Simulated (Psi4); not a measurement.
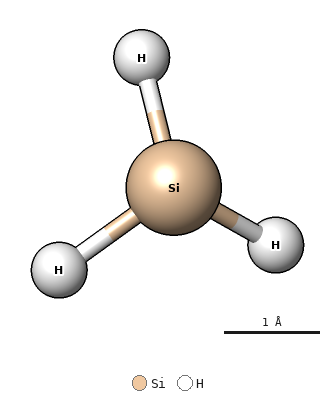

The structure (ball-and-stick view, seen at a tilt).

**Single-point calculation of SiH₃**

The run: single-point calculation of SiH₃, multiplicity 2, SMILES [SiH3]. Method and program: wB97X-D/3-21G, UKS (Psi4 1.11).

The geometry comes from this level: PBE0-D4/def2-TZVP.

Input (job.in):
```
memory 1600 MB

molecule system {
  0 2
  Si     0.293780    -0.026900    -0.164030
  H      0.559150     0.665300     1.123900
  H     -0.224040    -1.401650     0.060130
  H     -0.628890     0.763250    -1.019990
  symmetry c1
}

set basis 3-21G
set reference uks
set puream true
set scf_type pk
set dft_radial_points 99
set dft_spherical_points 590
set maxiter 100

result = energy('wb97x-d')
```

Run on 1 thread of AMD EPYC (Zen 5), 16 GiB of memory available, shared host.

Run as:
```bash
psi4 -n 1 job.in job.out
```

The program's output:
```
Psi4 1.11 release

   => Loading Basis Set <=

    Name: 3-21G
    Role: ORBITAL
    Keyword: BASIS

   => WB97X-D: Empirical Dispersion <=

    Chai and Head-Gordon Dispersion Correction

        s6 =       1.000000

         ---------------------------------------------------------
                                   SCF
                              UKS Reference
                        1 Threads,   1525 MiB Core
         ---------------------------------------------------------

  ==> Geometry <==

    Molecular point group: c1
    Full point group: C1

    Geometry (in Angstrom), charge = 0, multiplicity = 2:

       Center              X                  Y                   Z               Mass
    ------------   -----------------  -----------------  -----------------  -----------------
         SI           0.038203226073    -0.003498082856    -0.021330828105    27.976926534650
         H            0.303573226073     0.688701917144     1.266599171895     1.007825032230
         H           -0.479616773927    -1.378248082856     0.202829171895     1.007825032230
         H           -0.884466773927     0.786651917144    -0.877290828105     1.007825032230

  Running in c1 symmetry.

  Rotational constants: A =      4.70245  B =      4.70238  C =      2.77977 [cm^-1]
  Rotational constants: A = 140975.81792  B = 140973.94612  C =  83335.43846 [MHz]
  Nuclear repulsion =   15.603296005737015

  Charge       = 0
  Multiplicity = 2
  Electrons    = 17
  Nalpha       = 9
  Nbeta        = 8

  ==> Algorithm <==

  SCF Algorithm Type is PK.
  DIIS enabled.
  MOM disabled.
  Fractional occupation disabled.
  Guess Type is SAD.
  Energy threshold   = 1.00e-06
  Density threshold  = 1.00e-06
  Integral threshold = 1.00e-12

  ==> Primary Basis <==

  Basis Set: 3-21G
    Blend: 3-21G
    Number of shells: 13
    Number of basis functions: 19
    Number of Cartesian functions: 19
    Spherical Harmonics?: true
    Max angular momentum: 1

  ==> DFT Potential <==

   => LibXC <=

    Version 7.1.2

   => Composite Functional: WB97X-D <=

    wB97X-D Hyb-GGA Exchange-Correlation Functional

    Deriv               =              1
    GGA                 =           TRUE
    Meta                =          FALSE

    Exchange Hybrid     =           TRUE
    MP2 Hybrid          =          FALSE

   => Exchange-Correlation Functionals <=

    1.0000   wB97X-D range-separated functional

   => Exact (HF) Exchange <=

    0.7780            HF,LR [omega = 0.2000]
    0.2220               HF

   => LibXC Density Thresholds  <==

    XC_HYB_GGA_XC_WB97X_D:  1.00E-14

   => Molecular Quadrature <=

    Radial Scheme          =       TREUTLER
    Pruning Scheme         =           NONE
    Nuclear Scheme         =       TREUTLER

    Blocking Scheme        =         OCTREE
    BS radius alpha        =              1
    Pruning alpha          =              1
    Radial Points          =             99
    Spherical Points       =            590
    Total Points           =         223593
    Total Blocks           =           1663
    Max Points             =            256
    Max Functions          =             19
    Weights Tolerance      =       1.00E-15

  ==> Integral Setup <==

  Using in-core PK algorithm.
   Calculation information:
      Number of atoms:                   4
      Number of AO shells:              13
      Number of primitives:             24
      Number of atomic orbitals:        19
      Number of basis functions:        19

      Integral cutoff                 1.00e-12
      Number of threads:                 1

  Performing in-core PK
  Using 54435 doubles for integral storage.
  We computed 4186 shell quartets total.
  Whereas there are 4186 unique shell quartets.

  Computing range-separated integrals for PK
  We computed 4186 wK shell quartets total.
  Whereas there are 4186 wK unique shell quartets.

  ==> DiskJK: Disk-Based J/K Matrices <==

    J tasked:                  Yes
    K tasked:                  Yes
    wK tasked:                 Yes
    Omega:               2.000E-01
    Memory [MiB]:             1029
    Schwarz Cutoff:          1E-12

  Cached 100.0% of DFT collocation blocks in 0.112 [GiB].

  Minimum eigenvalue in the overlap matrix is 4.5738398195E-02.
  Reciprocal condition number of the overlap matrix is 1.4059910329E-02.
    Using symmetric orthogonalization.

  ==> Pre-Iterations <==

  SCF Guess: Superposition of Atomic Densities via on-the-fly atomic UHF (no occupation information).

   -------------------------
    Irrep   Nso     Nmo
   -------------------------
     A         19      19
   -------------------------
    Total      19      19
   -------------------------

  ==> Iterations <==

                        Total Energy        Delta E     RMS |[F,P]|

   @UKS iter SAD:  -289.19931088412346   -2.89199e+02   0.00000e+00
   @UKS iter   1:  -289.66901499367572   -4.69704e-01   4.33556e-03 DIIS/ADIIS
   @UKS iter   2:  -289.67333862321499   -4.32363e-03   1.40214e-03 DIIS/ADIIS
   @UKS iter   3:  -289.67380640979889   -4.67787e-04   2.18655e-04 DIIS/ADIIS
   @UKS iter   4:  -289.67384426394091   -3.78541e-05   3.59553e-05 DIIS
   @UKS iter   5:  -289.67384525316896   -9.89228e-07   1.03438e-05 DIIS
   @UKS iter   6:  -289.67384535247925   -9.93103e-08   2.30462e-06 DIIS
   @UKS iter   7:  -289.67384535756037   -5.08112e-09   2.79772e-07 DIIS
  Energy and wave function converged.

  ==> Post-Iterations <==

   Electrons on quadrature grid:
      Nalpha   =    8.9999999893 ; deviation = -1.073e-08
      Nbeta    =    8.0000000059 ; deviation = 5.850e-09
      Ntotal   =   16.9999999951 ; deviation = -4.879e-09

   @Spin Contamination Metric:   1.318899692E-03
   @S^2 Expected:                7.500000000E-01
   @S^2 Observed:                7.513188997E-01
   @S   Expected:                5.000000000E-01
   @S   Observed:                5.000000000E-01

    Orbital Energies [Eh]
    ---------------------

    Alpha Occupied:

       1A    -65.801511     2A     -5.368039     3A     -3.714190
       4A     -3.709978     5A     -3.709978     6A     -0.645551
       7A     -0.445814     8A     -0.445812     9A     -0.298708

    Alpha Virtual:

      10A      0.136095    11A      0.136097    12A      0.174950
      13A      0.353884    14A      0.389994    15A      0.389995
      16A      0.410614    17A      1.121213    18A      1.167303
      19A      1.167303

    Beta Occupied:

       1A    -65.798165     2A     -5.364322     3A     -3.707401
       4A     -3.707401     5A     -3.704127     6A     -0.618316
       7A     -0.437873     8A     -0.437871

    Beta Virtual:

       9A     -0.047953    10A      0.145465    11A      0.145467
      12A      0.183923    13A      0.355389    14A      0.397843
      15A      0.397843    16A      0.444978    17A      1.122184
      18A      1.169641    19A      1.169641

    Final Occupation by Irrep:
              A
    DOCC [     8 ]
    SOCC [     1 ]
    NA   [     9 ]
    NB   [     8 ]

  @UKS Final Energy:  -289.67384535756037

   => Energetics <=

    Nuclear Repulsion Energy =             15.6032960057370147
    One-Electron Energy =                -431.8503556009341651
    Two-Electron Energy =                 142.3154629412233589
    DFT Exchange-Correlation Energy =     -15.7417525142816679
    Empirical Dispersion Energy =          -0.0004961893049349
    VV10 Nonlocal Energy =                  0.0000000000000000
    Total Energy =                       -289.6738453575603671

  UHF NO Occupations:
  HONO-2 :    7  A 1.9998402
  HONO-1 :    8  A 1.9996601
  HONO-0 :    9  A 1.0000000
  LUNO+0 :   10  A 0.0003399
  LUNO+1 :   11  A 0.0001598
  LUNO+2 :   12  A 0.0001597
  LUNO+3 :   13  A 0.0000001

Computation Completed

Properties will be evaluated at   0.000000,   0.000000,   0.000000 [a0]

Properties computed using the SCF density matrix

 Multipole Moments:

 ------------------------------------------------------------------------------------
     Multipole            Electronic (a.u.)      Nuclear  (a.u.)        Total (a.u.)
 ------------------------------------------------------------------------------------

 L = 1.  Multiply by 2.5417464519 to convert [e a0] to [Debye]
 Dipole X            :          1.0075429           -0.9933632            0.0141797
 Dipole Y            :         -0.0922589            0.0909574           -0.0013015
 Dipole Z            :         -0.5625691            0.5546458           -0.0079233
 Magnitude           :                                                    0.0162953

 ------------------------------------------------------------------------------------

	total time  =          2 seconds =       0.03 minutes

    Psi4 run time: 0:00:02.05
```

Results in brief:

```json
{"quantity": "outcome", "value": "converged"}
{"quantity": "total energy", "value": "−289.673845 hartree"}
{"quantity": "dispersion energy", "value": "−0.000496 hartree"}
{"quantity": "basis functions", "value": "19"}
{"quantity": "⟨S²⟩", "value": "0.751"}
{"quantity": "dipole moment", "value": "0.04 D"}
{"quantity": "wall time", "value": "2.6 s"}
{"quantity": "peak memory", "value": "0.33 GiB"}
```
